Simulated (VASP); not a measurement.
# 2H-WSe2 monolayer and its bilayer, part 5 of 9

Aim: relax 2H-WSe2 monolayer, place its levels against the vacuum, then find how two sheets stack and bind.

VASP 6.6.1, plane waves and PAW; the level of theory is named at each step.

So far. Step 6 (The slab in a field, field 0.1): Energy at zero smearing: -81.29653 eV.

### 7. With spin-orbit coupling

This step: r2SCAN with rVV10, spin-orbit coupling, no spin polarisation; plane waves and PAW (W, Se) (VASP 6.6.1).

For heavy elements spin-orbit coupling shifts the highest filled levels.

INCAR

```
SYSTEM = WSe2
PREC = Normal
ENCUT = 350
EDIFF = 1E-06
NELM = 120
ISMEAR = 0
SIGMA = 0.03
LREAL = .FALSE.
ALGO = Normal
METAGGA = R2SCAN
LUSE_VDW = .TRUE.
IVDW_NL = 2
BPARAM = 11.95
CPARAM = 0.0093
LASPH = .TRUE.
LNONCOLLINEAR = .TRUE.
MAGMOM = 0 0 0 0 0 0 0 0 0
NBANDS = 30
GGA_COMPAT = .FALSE.
LSORBIT = .TRUE.
LMAXMIX = 4
LWAVE = .FALSE.
LCHARG = .FALSE.
KPAR = 4
IDIPOL = 3
LDIPOL = .TRUE.
DIPOL = 0.5 0.5 0.5
```

POSCAR

```
WSe2
1.0
    3.2949711325      0.0000000000      0.0000000000
   -1.6474855662      2.8535287055      0.0000000000
    0.0000000000      0.0000000000     22.0000000000
W Se
1 2
Direct
    0.3333333333      0.6666666667      0.5000000000
    0.6666666667      0.3333333333      0.4243580650
    0.6666666667      0.3333333333      0.5756419350
```

KPOINTS

```
Automatic mesh
0
Gamma
12 12 1
0 0 0
```

KPOINTS_OPT

```
Line mode
14
Line-mode
Reciprocal
  0.00000000   0.00000000   0.00000000 GAMMA
  0.50000000   0.00000000   0.00000000 M

  0.50000000   0.00000000   0.00000000 M
  0.33333333   0.33333333   0.00000000 K

  0.33333333   0.33333333   0.00000000 K
  0.00000000   0.00000000   0.00000000 GAMMA
```

PAW data sets: W and Se (PBE family, release 64).

Launch:

```bash
> mpirun -np 4 vasp_ncl
```

Output:

```text
[... set-up lines as in an earlier step ...]
 entering main loop
       N       E                     dE             d eps       ncg     rms          rms(c)
Total rVV10 correction in eV:      0.5452548    25.4157834
Total rVV10 correction in eV:      0.5452548    25.4157834
Total rVV10 correction in eV:      0.5452548    25.4157834
Total rVV10 correction in eV:      0.5452548    25.4157834
DAV:   1     0.516985653892E+02    0.51699E+02   -0.49431E+03  1892   0.654E+02
DAV:   2    -0.694825415240E+02   -0.12118E+03   -0.11537E+03  2832   0.162E+02
DAV:   3    -0.838057335723E+02   -0.14323E+02   -0.14194E+02  2568   0.632E+01
DAV:   4    -0.840946118841E+02   -0.28888E+00   -0.28756E+00  2438   0.108E+01
DAV:   5    -0.840999628786E+02   -0.53510E-02   -0.53490E-02  2394   0.134E+00    0.211E+01
Total rVV10 correction in eV:      0.5452350    25.4163420
Total rVV10 correction in eV:      0.5452350    25.4163420
Total rVV10 correction in eV:      0.5452350    25.4163420
Total rVV10 correction in eV:      0.5452350    25.4163420
DAV:   6    -0.816361026759E+02    0.24639E+01   -0.27775E+00  2462   0.124E+01    0.910E+00
Total rVV10 correction in eV:      0.5392318    25.4188324
Total rVV10 correction in eV:      0.5392318    25.4188324
Total rVV10 correction in eV:      0.5392318    25.4188324
Total rVV10 correction in eV:      0.5392318    25.4188324
DAV:   7    -0.815754311743E+02    0.60672E-01   -0.12805E+00  2392   0.986E+00    0.639E+00
Total rVV10 correction in eV:      0.5407995    25.4190009
Total rVV10 correction in eV:      0.5407995    25.4190009
Total rVV10 correction in eV:      0.5407995    25.4190009
Total rVV10 correction in eV:      0.5407995    25.4190009
DAV:   8    -0.814833835187E+02    0.92048E-01   -0.18229E-01  2398   0.392E+00    0.879E-01
Total rVV10 correction in eV:      0.5421817    25.4187068
Total rVV10 correction in eV:      0.5421817    25.4187068
Total rVV10 correction in eV:      0.5421817    25.4187068
Total rVV10 correction in eV:      0.5421817    25.4187068
DAV:   9    -0.814869436645E+02   -0.35601E-02   -0.26114E-02  2248   0.115E+00    0.671E-01
Total rVV10 correction in eV:      0.5445106    25.4183930
Total rVV10 correction in eV:      0.5445106    25.4183930
Total rVV10 correction in eV:      0.5445106    25.4183930
Total rVV10 correction in eV:      0.5445106    25.4183930
DAV:  10    -0.814881532058E+02   -0.12095E-02   -0.71538E-03  2326   0.552E-01    0.239E-01
Total rVV10 correction in eV:      0.5458285    25.4181752
Total rVV10 correction in eV:      0.5458285    25.4181752
Total rVV10 correction in eV:      0.5458285    25.4181752
Total rVV10 correction in eV:      0.5458285    25.4181752
DAV:  11    -0.814892496382E+02   -0.10964E-02   -0.19019E-03  2142   0.278E-01    0.124E-01
Total rVV10 correction in eV:      0.5463555    25.4179617
Total rVV10 correction in eV:      0.5463555    25.4179617
Total rVV10 correction in eV:      0.5463555    25.4179617
Total rVV10 correction in eV:      0.5463555    25.4179617
DAV:  12    -0.814896068680E+02   -0.35723E-03   -0.79041E-05  2390   0.597E-02    0.678E-02
Total rVV10 correction in eV:      0.5471409    25.4174973
Total rVV10 correction in eV:      0.5471409    25.4174973
Total rVV10 correction in eV:      0.5471409    25.4174973
Total rVV10 correction in eV:      0.5471409    25.4174973
DAV:  13    -0.814901571976E+02   -0.55033E-03   -0.34467E-04  2022   0.112E-01    0.350E-02
Total rVV10 correction in eV:      0.5473476    25.4173279
Total rVV10 correction in eV:      0.5473476    25.4173279
Total rVV10 correction in eV:      0.5473476    25.4173279
Total rVV10 correction in eV:      0.5473476    25.4173279
DAV:  14    -0.814902637988E+02   -0.10660E-03   -0.41703E-05  2362   0.371E-02    0.193E-02
Total rVV10 correction in eV:      0.5485045    25.4165994
Total rVV10 correction in eV:      0.5485045    25.4165994
Total rVV10 correction in eV:      0.5485045    25.4165994
Total rVV10 correction in eV:      0.5485045    25.4165994
DAV:  15    -0.814909110238E+02   -0.64722E-03   -0.24081E-04  2066   0.902E-02    0.179E-02
Total rVV10 correction in eV:      0.5488221    25.4163212
Total rVV10 correction in eV:      0.5488221    25.4163212
Total rVV10 correction in eV:      0.5488221    25.4163212
Total rVV10 correction in eV:      0.5488221    25.4163212
DAV:  16    -0.814912943069E+02   -0.38328E-03   -0.58652E-05  2294   0.469E-02    0.114E-02
Total rVV10 correction in eV:      0.5488930    25.4161662
Total rVV10 correction in eV:      0.5488930    25.4161662
Total rVV10 correction in eV:      0.5488930    25.4161662
Total rVV10 correction in eV:      0.5488930    25.4161662
DAV:  17    -0.814914993533E+02   -0.20505E-03   -0.36119E-05  2352   0.611E-02    0.718E-03
Total rVV10 correction in eV:      0.5488925    25.4159199
Total rVV10 correction in eV:      0.5488925    25.4159199
Total rVV10 correction in eV:      0.5488925    25.4159199
Total rVV10 correction in eV:      0.5488925    25.4159199
DAV:  18    -0.814917522803E+02   -0.25293E-03   -0.63400E-05  2290   0.683E-02    0.257E-03
Total rVV10 correction in eV:      0.5488620    25.4158579
Total rVV10 correction in eV:      0.5488620    25.4158579
Total rVV10 correction in eV:      0.5488620    25.4158579
Total rVV10 correction in eV:      0.5488620    25.4158579
DAV:  19    -0.814918032788E+02   -0.50998E-04   -0.81453E-05  2286   0.105E-01    0.350E-03
Total rVV10 correction in eV:      0.5488507    25.4158309
Total rVV10 correction in eV:      0.5488507    25.4158309
Total rVV10 correction in eV:      0.5488507    25.4158309
Total rVV10 correction in eV:      0.5488507    25.4158309
DAV:  20    -0.814918252991E+02   -0.22020E-04   -0.59935E-05  2070   0.830E-02    0.175E-03
Total rVV10 correction in eV:      0.5488439    25.4158155
Total rVV10 correction in eV:      0.5488439    25.4158155
Total rVV10 correction in eV:      0.5488439    25.4158155
Total rVV10 correction in eV:      0.5488439    25.4158155
DAV:  21    -0.814918472223E+02   -0.21923E-04   -0.15465E-04  2172   0.117E-01    0.154E-03
Total rVV10 correction in eV:      0.5488316    25.4157902
Total rVV10 correction in eV:      0.5488316    25.4157902
Total rVV10 correction in eV:      0.5488316    25.4157902
Total rVV10 correction in eV:      0.5488316    25.4157902
DAV:  22    -0.814918401618E+02    0.70605E-05   -0.63844E-05  1962   0.799E-02    0.108E-03
Total rVV10 correction in eV:      0.5488297    25.4157855
Total rVV10 correction in eV:      0.5488297    25.4157855
Total rVV10 correction in eV:      0.5488297    25.4157855
Total rVV10 correction in eV:      0.5488297    25.4157855
DAV:  23    -0.814918433666E+02   -0.32048E-05   -0.15668E-05  2100   0.468E-02    0.617E-04
[...]
Total rVV10 correction in eV:      0.5488255    25.4157823
Total rVV10 correction in eV:      0.5488255    25.4157823
DAV:  26    -0.814918478457E+02   -0.25460E-06   -0.25665E-05  1908   0.497E-02    0.541E-04
Total rVV10 correction in eV:      0.5488250    25.4157824
Total rVV10 correction in eV:      0.5488250    25.4157824
Total rVV10 correction in eV:      0.5488250    25.4157824
Total rVV10 correction in eV:      0.5488250    25.4157824
DAV:  27    -0.814918448666E+02    0.29791E-05   -0.11332E-05  1908   0.393E-02    0.462E-04
Total rVV10 correction in eV:      0.5488245    25.4157829
Total rVV10 correction in eV:      0.5488245    25.4157829
Total rVV10 correction in eV:      0.5488245    25.4157829
Total rVV10 correction in eV:      0.5488245    25.4157829
DAV:  28    -0.814918462804E+02   -0.14138E-05   -0.13000E-05  1908   0.384E-02    0.438E-04
Total rVV10 correction in eV:      0.5488239    25.4157841
Total rVV10 correction in eV:      0.5488239    25.4157841
Total rVV10 correction in eV:      0.5488239    25.4157841
Total rVV10 correction in eV:      0.5488239    25.4157841
DAV:  29    -0.814918457288E+02    0.55160E-06   -0.31801E-05  1908   0.528E-02    0.834E-04
Total rVV10 correction in eV:      0.5488237    25.4157846
Total rVV10 correction in eV:      0.5488237    25.4157846
Total rVV10 correction in eV:      0.5488237    25.4157846
Total rVV10 correction in eV:      0.5488237    25.4157846
DAV:  30    -0.814918456327E+02    0.96090E-07   -0.16397E-05  1908   0.457E-02    0.971E-04
Total rVV10 correction in eV:      0.5488238    25.4157851
Total rVV10 correction in eV:      0.5488238    25.4157851
Total rVV10 correction in eV:      0.5488238    25.4157851
Total rVV10 correction in eV:      0.5488238    25.4157851
DAV:  31    -0.814918490807E+02   -0.34480E-05   -0.31436E-05  1908   0.622E-02    0.136E-03
Total rVV10 correction in eV:      0.5488236    25.4157865
Total rVV10 correction in eV:      0.5488236    25.4157865
Total rVV10 correction in eV:      0.5488236    25.4157865
Total rVV10 correction in eV:      0.5488236    25.4157865
DAV:  32    -0.814918645475E+02   -0.15467E-04   -0.94086E-05  1896   0.104E-01    0.199E-03
Total rVV10 correction in eV:      0.5488238    25.4157887
Total rVV10 correction in eV:      0.5488238    25.4157887
Total rVV10 correction in eV:      0.5488238    25.4157887
Total rVV10 correction in eV:      0.5488238    25.4157887
DAV:  33    -0.814918911305E+02   -0.26583E-04   -0.21215E-04  1872   0.158E-01    0.300E-03
Total rVV10 correction in eV:      0.5488235    25.4157910
Total rVV10 correction in eV:      0.5488235    25.4157910
Total rVV10 correction in eV:      0.5488235    25.4157910
Total rVV10 correction in eV:      0.5488235    25.4157910
DAV:  34    -0.814919480834E+02   -0.56953E-04   -0.28847E-04  1872   0.178E-01    0.420E-03
Total rVV10 correction in eV:      0.5488237    25.4157952
Total rVV10 correction in eV:      0.5488237    25.4157952
Total rVV10 correction in eV:      0.5488237    25.4157952
Total rVV10 correction in eV:      0.5488237    25.4157952
DAV:  35    -0.814920321117E+02   -0.84028E-04   -0.18400E-04  1896   0.131E-01    0.531E-03
Total rVV10 correction in eV:      0.5488239    25.4158003
Total rVV10 correction in eV:      0.5488239    25.4158003
Total rVV10 correction in eV:      0.5488239    25.4158003
Total rVV10 correction in eV:      0.5488239    25.4158003
DAV:  36    -0.814920939489E+02   -0.61837E-04   -0.90835E-05  1964   0.972E-02    0.602E-03
Total rVV10 correction in eV:      0.5488241    25.4158049
Total rVV10 correction in eV:      0.5488241    25.4158049
Total rVV10 correction in eV:      0.5488241    25.4158049
Total rVV10 correction in eV:      0.5488241    25.4158049
DAV:  37    -0.814921158312E+02   -0.21882E-04   -0.58685E-05  1884   0.805E-02    0.640E-03
Total rVV10 correction in eV:      0.5488244    25.4158087
Total rVV10 correction in eV:      0.5488244    25.4158087
Total rVV10 correction in eV:      0.5488244    25.4158087
Total rVV10 correction in eV:      0.5488244    25.4158087
DAV:  38    -0.814921206801E+02   -0.48490E-05   -0.39155E-05  1920   0.594E-02    0.664E-03
Total rVV10 correction in eV:      0.5488244    25.4158110
Total rVV10 correction in eV:      0.5488244    25.4158110
Total rVV10 correction in eV:      0.5488244    25.4158110
Total rVV10 correction in eV:      0.5488244    25.4158110
DAV:  39    -0.814921218099E+02   -0.11297E-05   -0.15841E-05  2022   0.432E-02    0.672E-03
Total rVV10 correction in eV:      0.5488245    25.4158128
Total rVV10 correction in eV:      0.5488245    25.4158128
Total rVV10 correction in eV:      0.5488245    25.4158128
Total rVV10 correction in eV:      0.5488245    25.4158128
DAV:  40    -0.814921327052E+02   -0.10895E-04   -0.17698E-05  1890   0.429E-02    0.681E-03
Total rVV10 correction in eV:      0.5488246    25.4158141
Total rVV10 correction in eV:      0.5488246    25.4158141
Total rVV10 correction in eV:      0.5488246    25.4158141
Total rVV10 correction in eV:      0.5488246    25.4158141
DAV:  41    -0.814921427434E+02   -0.10038E-04   -0.13682E-05  1872   0.408E-02    0.687E-03
Total rVV10 correction in eV:      0.5488246    25.4158143
Total rVV10 correction in eV:      0.5488246    25.4158143
Total rVV10 correction in eV:      0.5488246    25.4158143
Total rVV10 correction in eV:      0.5488246    25.4158143
DAV:  42    -0.814921493530E+02   -0.66096E-05   -0.51137E-06  2004   0.241E-02    0.687E-03
Total rVV10 correction in eV:      0.5488246    25.4158146
Total rVV10 correction in eV:      0.5488246    25.4158146
Total rVV10 correction in eV:      0.5488246    25.4158146
Total rVV10 correction in eV:      0.5488246    25.4158146
DAV:  43    -0.814921540832E+02   -0.47302E-05   -0.16884E-06  1846   0.136E-02    0.689E-03
Total rVV10 correction in eV:      0.5488246    25.4158147
Total rVV10 correction in eV:      0.5488246    25.4158147
Total rVV10 correction in eV:      0.5488246    25.4158147
Total rVV10 correction in eV:      0.5488246    25.4158147
DAV:  44    -0.814921607327E+02   -0.66494E-05   -0.60119E-06  1816   0.266E-02    0.692E-03
Total rVV10 correction in eV:      0.5488246    25.4158148
Total rVV10 correction in eV:      0.5488246    25.4158148
Total rVV10 correction in eV:      0.5488246    25.4158148
Total rVV10 correction in eV:      0.5488246    25.4158148
DAV:  45    -0.814921616307E+02   -0.89807E-06   -0.89837E-07  1682   0.114E-02
Total rVV10 correction in eV:      0.5488286    25.4157856
Total rVV10 correction in eV:      0.5488286    25.4157856
Total rVV10 correction in eV:      0.5488286    25.4157856
Total rVV10 correction in eV:      0.5488286    25.4157856
Total rVV10 correction in eV:      0.5488246    25.4158149
Total rVV10 correction in eV:      0.5488246    25.4158149
Total rVV10 correction in eV:      0.5488246    25.4158149
Total rVV10 correction in eV:      0.5488246    25.4158149
   1 F= -.81492162E+02 E0= -.81492162E+02  d E =-.282198E-15  mag=     0.0000     0.0000    -0.0000
 Start KPOINTS_OPT (optional k-point list driver)
k-point batch [1-31\42]
       N       E                     dE             ncg
DAV:   1    -0.152656960064E+03   -0.13005E+05     1868
DAV:   2    -0.397746604672E+04   -0.38248E+04     2808
DAV:   3    -0.441216124868E+04   -0.43470E+03     2482
DAV:   4    -0.442104962556E+04   -0.88884E+01     2398
DAV:   5    -0.442119211700E+04   -0.14249E+00     2324
DAV:   6    -0.442119599541E+04   -0.38784E-02     2456
DAV:   7    -0.442119612852E+04   -0.13310E-03     2390
DAV:   8    -0.442119613526E+04   -0.67489E-05     2164
DAV:   9    -0.442119613550E+04   -0.23668E-06     1654
k-point batch [32-42\42]
       N       E                     dE             ncg
DAV:   1     0.109483723264E+05   -0.23502E+04      684
DAV:   2     0.972941690544E+04   -0.12190E+04     1004
DAV:   3     0.956165476972E+04   -0.16776E+03      896
DAV:   4     0.955757444042E+04   -0.40803E+01      896
DAV:   5     0.955749803283E+04   -0.76408E-01      836
DAV:   6     0.955749587267E+04   -0.21602E-02      870
DAV:   7     0.955749578385E+04   -0.88819E-04      870
DAV:   8     0.955749577999E+04   -0.38632E-05      788
DAV:   9     0.955749577984E+04   -0.14977E-06      638
```

Wall time 9.8 min (4 MPI ranks of AMD EPYC 9R45, shared host); peak memory 2.4 GiB.

Parts of OUTCAR (step 7):

```text
   k-points           NKPTS =     31   k-points in BZ     NKDIM =     31   number of bands    NBANDS=     30

   NELECT =      18.0000    total number of electrons

 dipolmoment           0.000000      0.000000     -0.000000 electrons x Angstroem

 E-fermi :  -1.9693

 k-point     1 :       0.0000    0.0000    0.0000
  band No.  band energies     occupation
    ...
     14      -3.9207      1.00000
     15      -3.5278      1.00000
     16      -3.5278      1.00000
     17      -2.6193      1.00000
     18      -2.6193      1.00000
     19       0.6126      0.00000
     20       0.6126      0.00000
     21       0.8591      0.00000
     22       0.8591      0.00000
     23       0.9466      0.00000
    ...

  Total        0.0221031      0.0221031     -0.0145047      0.0000000      0.0000000      0.0000000
  in kB        0.1712014      0.1712014     -0.1123475      0.0000000      0.0000000      0.0000000
  external PRESSURE =       0.0766851 kB  Pullay stress =       0.0000000 kB

 POSITION                                       TOTAL-FORCE (eV/Angst)
 -----------------------------------------------------------------------------------
     -0.00000      1.90235     11.00000        -0.000000      0.000000      0.000000
      1.64749      0.95118      9.33588         0.000000      0.000000     -0.019669
      1.64749      0.95118     12.66412         0.000000      0.000000      0.019669
 -----------------------------------------------------------------------------------
    total drift:                                0.000010     -0.000004     -0.000000

  FREE ENERGIE OF THE ION-ELECTRON SYSTEM (eV)
  ---------------------------------------------------
  free  energy   TOTEN  =       -81.4921616307 eV

  energy  without entropy=      -81.4921616307  energy(sigma->0) =      -81.49216163

 vacuum level on the upper side and lower side of the slab         3.027         3.027

 Spin-Orbit-Coupling matrix elements
 Ion:    1  E_soc:     -0.3163785
 Ion:    2  E_soc:     -0.0407492
 Ion:    3  E_soc:     -0.0407492

[... 6 parts as in an earlier step ...]

[... 9 further parts left out ...]
```

Numbers from this step:

```
electronic cycles                 : 45
free energy (TOTEN)               : -81.4922 eV
Fermi energy                      : -1.969 eV
least gap on mesh and path        : 1.417 eV
least direct gap on mesh and path : 1.417 eV
dipole moment                     : 0, 0, 0 e·Å
```

On-site spin-orbit energy by atom:

| atom | on-site spin-orbit energy (eV) |
| --- | --- |
| W1 | -0.316 |
| Se2 | -0.041 |
| Se3 | -0.041 |

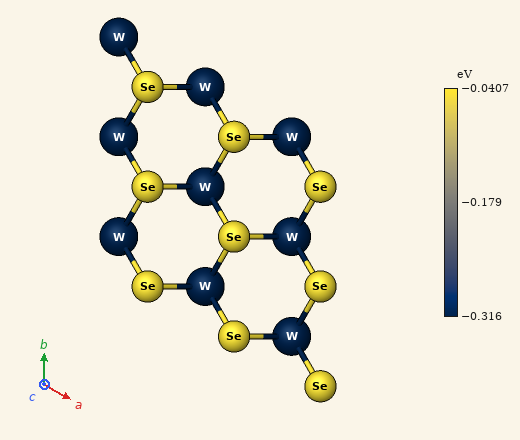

Atoms coloured by on-site spin-orbit energy. 3×3×1 cells are drawn.

The electronic bands at the labelled points (eV, zero at the valence-band top; v1 is the highest filled band, c1 the lowest empty one):

```
point     v4     v3     v2     v1    c1    c2    c3    c4
    Γ  -1.40  -1.40  -0.49  -0.49  2.74  2.74  2.98  2.98
    M  -1.41  -1.41  -1.12  -1.12  2.20  2.20  2.74  2.74
    K  -2.77  -2.69  -0.47   0.00  1.42  1.45  2.82  2.82
    Γ  -1.40  -1.40  -0.49  -0.49  2.74  2.74  2.98  2.98
```

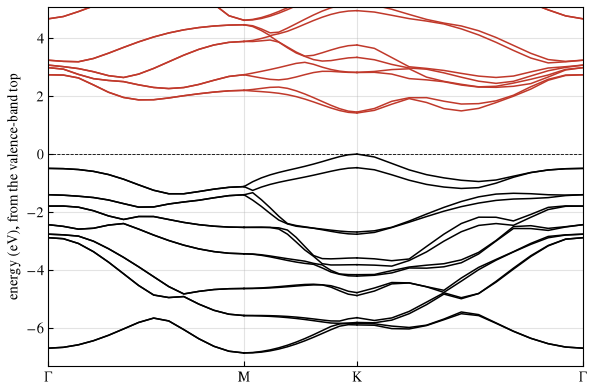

Electronic bands along the path; lines of filled and empty bands in two colours.

[end of part 5 of 9]

[Lines on the potential files, build, host, timing and source positions are cut from VASP's logs without a mark.]

[Logs are printed without paths, hosts, clocks, repeated set-up lines and the standing remarks that a program may print on its own settings, such as how far it seeks lower states.]

[Hosts, paths, dates, database ids (printed as entryN), source tags and the programs' standing remarks are cut or masked in the printed files.]

[Runs that stopped without an error message from VASP are left out.]

[In band tables of VASP the shares of atoms and orbitals are scaled to a sum of 1 inside the atoms' spheres.]
